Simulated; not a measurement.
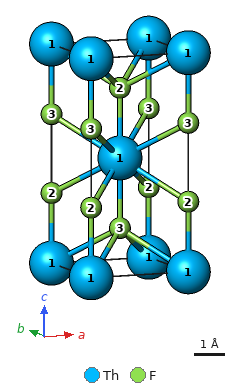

This is the input geometry for a relaxation of solid ThF₂ (built on the MoSi2 type) (coarse preliminary run). Style: ball-and-stick. Shown: the conventional cell (2 times the calculation's cell), slightly off an axis. Lengths and directions refer to the drawn axes.

Case: volume 15.513 Å^3/atom.

Theory: DFT PBEsol, scalar-relativistic, plane waves, PAW.

Input file:
```yaml
crystal:
  lattice:
    - [-1.7660799284, 1.7660799284, 3.7301870822]
    - [1.7660799284, -1.7660799284, 3.7301870822]
    - [1.7660799284, 1.7660799284, -3.7301870822]
  atoms:
    - { symbol: Th, position: [0.0, 0.0, 0.0] }
    - { symbol: F, position: [0.3201743925, 0.3201743925, 0.0] }
    - { symbol: F, position: [0.6798256075, 0.6798256075, 0.0] }
basis:
  ecutwfc: 420
  ecutrho_ratio: 4
kpoints:
  mp_grid: { grid: [8, 8, 8] }
hamiltonian:
  xc: pbesol
scf:
  occupations: { method: gaussian, width: 0.05 }
output:
  forces: true
  stress: true
  eigenvalues: true
relax:
  f_tol: 0.01
  max_steps: 40
  cell: { stress_tol: 0.1, fix: [volume] }
```

> Predict the outcome.

The largest moves relative to the cell, 0.011 Å, are those of F2 and F3. F2 goes along −c. Th stays in place. The drawn cell changes at constant volume: a = b 3.532 → 3.540 Å (+0.2 %), c 7.460 → 7.429 Å (−0.4 %). Some distances before and after: Th1–F2 2.389 → 2.368 Å, Th1–Th1 3.532 → 3.540 Å, Th1–F2 (another image) 2.835 → 2.842 Å. The space group stays I4/mmm (No. 139). After 3 accepted moves (4 points after the start) the energy has fallen by 0.5 meV per atom. The largest force component goes from 0.062 to 0.00038 eV/Å. The pressure goes from −0.64 to 0.11 GPa. At 1 point the geometry stayed and the basis and grid were re-selected for the new cell (energy shift of less than 0.05 meV per atom at most each time).

Step by step:

```
step  E − E(0), meV/atom  largest force component, eV/Å  pressure, GPa                      note
   0                0.00                         0.0617          -0.64                          
   1               -0.38                         0.0179          -0.14                          
   2               -0.42                         0.0040           0.13                          
   3               -0.43                         0.0004           0.11                          
   4               -0.47                         0.0004           0.11  same geometry, new basis
```

The structure at the end:

```
Th F
1.0
    -1.76981    1.76981    3.71450
     1.76981   -1.76981    3.71450
     1.76981    1.76981   -3.71450
Th F
1 2
Direct
  0.00000 0.00000 0.00000
  0.31874 0.31874 0.00000
  0.68126 0.68126 0.00000
```

Time and hardware: the PBEsol fixed-volume relaxation behind this (3 atoms in its input) took 7.5 s (wall time) on 4 threads (processor not recorded). The program was a development build.
